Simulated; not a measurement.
# U-wB97M-V/def2-SVPD (core potential) run of CH2NSn (SMILES N#[C][SnH2])

What is the vertical electron affinity of CH2NSn at U-wB97M-V/def2-SVPD (core potential)? 

The results are computed with an electronic-structure code.

60 further runs of the same task are left out: 60 set aside as unsound or not needed. Runs told in other sessions of the task aren't counted.

## (1) The molecule

CH2NSn: 5 atoms, total charge 0, spin state doublet. SMILES: `N#[C][SnH2]`. Geometry: relaxed at PBE0-D4/def2-TZVP.

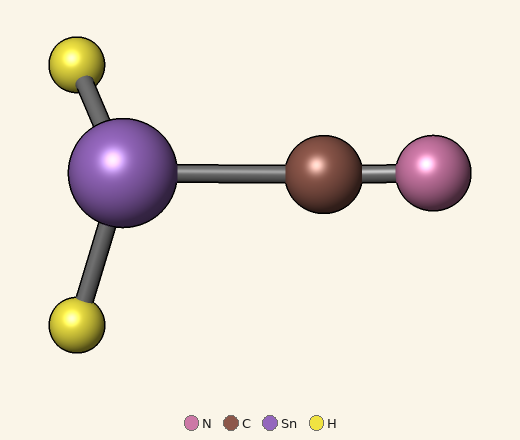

The structure, seen from a chosen angle (nitrogen pink, carbon brown, tin purple, hydrogen yellow).

## (2) The energy at U-wB97M-V/def2-SVPD (core potential)

File input.yaml:

```yaml
crystal:
  periodic: [false, false, false]
  atoms:
    - {symbol: N, position_ang: [0.833800, -1.535700, 1.665600]}
    - {symbol: C, position_ang: [0.506000, -0.851500, 0.796000]}
    - {symbol: Sn, position_ang: [0.009600, 0.331100, -0.886300]}
    - {symbol: H, position_ang: [-1.648500, 0.038200, -1.184000]}
    - {symbol: H, position_ang: [0.349000, 1.944400, -0.432600]}
basis:
  gaussian:
    orbitals: def2-SVPD
magnetization:
  spin_polarized: true
  initial_magnetization: 1
hamiltonian:
  xc: {name: wB97M-V}
accuracy: high
output: {orbitals: {seedname: orbitals}}
```

Run with:

```sh
$ dft run input.yaml --threads 1 --pin off --max-ram 3480MiB --events-out events.jsonl --progress --plain --runs-dir runs
```

Output:

```text
Warning: RAYON_NUM_THREADS=1 ignored (pool sized by the plan → 1); use --threads N
Functional definition: wB97M-V
  name "wB97M-V"
  parameter omega = 0.3/bohr
  parameter cx = 0.15
  parameter cx01 = 1.007
  parameter cx10 = 0.259
  parameter css00 = 0.443
  parameter css04 = -1.437
  parameter css10 = -4.535
  parameter css20 = -3.390
  parameter css43 = 4.278
  parameter cos00 = 1.000
  parameter cos10 = 1.358
  parameter cos20 = 2.924
  parameter cos21 = -8.812
  parameter cos60 = -1.390
  parameter cos61 = 9.142
  parameter b = 6.0
  parameter c = 0.01
  gx(w, u) = 1 - cx + cx01*u + cx10*w
  gss(w, u) = css00 + css04*u^4 + css10*w + css20*w^2 + css43*w^4*u^3
  gos(w, u) = cos00 + cos10*w + (cos20 + cos21*u)*w^2 + (cos60 + cos61*u)*w^6
  exchange = spin_sum(e_x_unif_sr(omega)*gx(b97_w, b97_u_x)) + cx*exact_x_sr(omega) + exact_x_lr(omega)
  correlation = spin_sum(e_c_pw_mod_same_spin*gss(b97_w, b97_u_same))
      + integral(e_c_pw_mod_opposite_spin*gos(b97_w_opposite, b97_u_opposite)) + vv10(b, c)
1938 factors; integrals over basis functions are off by at most 2.8e-9 eV
459 factors; integrals over basis functions are off by at most 1.5e-9 eV
mean field evaluation 1: about -8380.9331 eV, gradient 2.6e1 eV
mean field evaluation 2: about -8379.5174 eV, gradient 3.4e1 eV
mean field evaluation 4: about -8384.7137 eV, gradient 1.7e0 eV
mean field evaluation 8: about -8384.8031 eV, gradient 1.0e-1 eV
mean field evaluation 16: about -8384.8034 eV, gradient 1.4e-3 eV
mean field -8384.80342189 eV, -308.1358423307 hartree, gradient 5.8e-8 eV, S^2 0.751914; 0 other end points of the search recorded, 0 dependent functions left out
reference -8384.80342658 eV, -308.1358425029 hartree; 19, 18 occupied and 69, 70 virtual orbitals, 1938 factors
Total energy: -8384.80342658 eV, -308.1358425029 hartree
```

It took 77 s on 1 thread of Arm Neoverse V2, shared host; peak memory 0.94 GiB.

## (3) The singlet anion, same level

File job.yaml:

```yaml
crystal:
  periodic: [false, false, false]
  atoms:
    - {symbol: N, position_ang: [0.833800, -1.535700, 1.665600]}
    - {symbol: C, position_ang: [0.506000, -0.851500, 0.796000]}
    - {symbol: Sn, position_ang: [0.009600, 0.331100, -0.886300]}
    - {symbol: H, position_ang: [-1.648500, 0.038200, -1.184000]}
    - {symbol: H, position_ang: [0.349000, 1.944400, -0.432600]}
basis:
  gaussian:
    orbitals: def2-SVPD
total_charge: -1
hamiltonian:
  xc: {name: wB97M-V}
accuracy: high
output:
  orbitals: {seedname: orbitals}
```

Run with:

```sh
$ dft run job.yaml --threads 1 --pin off --max-ram 3480MiB --events-out events.jsonl --progress --plain --runs-dir runs
```

Output:

```text
Warning: RAYON_NUM_THREADS=1 ignored (pool sized by the plan → 1); use --threads N
[... 19 set-up lines as earlier in the session ...]
  gx(w, u) = 1 - cx + cx01*u + cx10*w
  gss(w, u) = css00 + css04*u^4 + css10*w + css20*w^2 + css43*w^4*u^3
  gos(w, u) = cos00 + cos10*w + (cos20 + cos21*u)*w^2 + (cos60 + cos61*u)*w^6
[... 2 set-up lines as earlier in the session ...]
      + integral(e_c_pw_mod_opposite_spin*gos(b97_w_opposite, b97_u_opposite)) + vv10(b, c)
1938 factors; integrals over basis functions are off by at most 2.8e-9 eV
459 factors; integrals over basis functions are off by at most 1.5e-9 eV
mean field evaluation 1: about -8385.7930 eV, gradient 1.8e1 eV
mean field evaluation 2: about -8385.6718 eV, gradient 2.4e1 eV
mean field evaluation 4: about -8386.8155 eV, gradient 1.0e0 eV
mean field evaluation 8: about -8386.8892 eV, gradient 3.4e-2 eV
mean field evaluation 16: about -8386.8892 eV, gradient 7.3e-5 eV
mean field -8386.88923964 eV, -308.2124947189 hartree, gradient 7.3e-8 eV, S^2 0.000000; 0 other end points of the search recorded, 0 dependent functions left out
reference -8386.88924525 eV, -308.2124949251 hartree; 19, 19 occupied and 69, 69 virtual orbitals, 1938 factors
Total energy: -8386.88924525 eV, -308.2124949251 hartree
```

Wall time 52 s (1 thread of Arm Neoverse V2, shared host); peak memory 0.53 GiB.

## (4) Summary of results

At U-wB97M-V/def2-SVPD (core potential):

| quantity | value |
| --- | --- |
| doublet CH2NSn: total energy | -308.13584 Eh |
| doublet CH2NSn: HOMO energy (highest over α and β) | -9.05 eV |
| doublet CH2NSn: LUMO energy (lowest over α and β) | -2.22 eV |
| doublet CH2NSn: ⟨S²⟩ | 0.752 |
| singlet anion: total energy | -308.21249 Eh |
| singlet anion: HOMO energy | -2.05 eV |
| singlet anion: LUMO energy | 4.81 eV |
| singlet anion: HOMO–LUMO gap (to an unbound level, set by the basis) | 6.86 eV |
| vertical electron affinity (to the singlet anion) | 2.086 eV |

**Reading.** At fixed nuclei the extra electron is bound by 2.09 eV (201 kJ/mol).
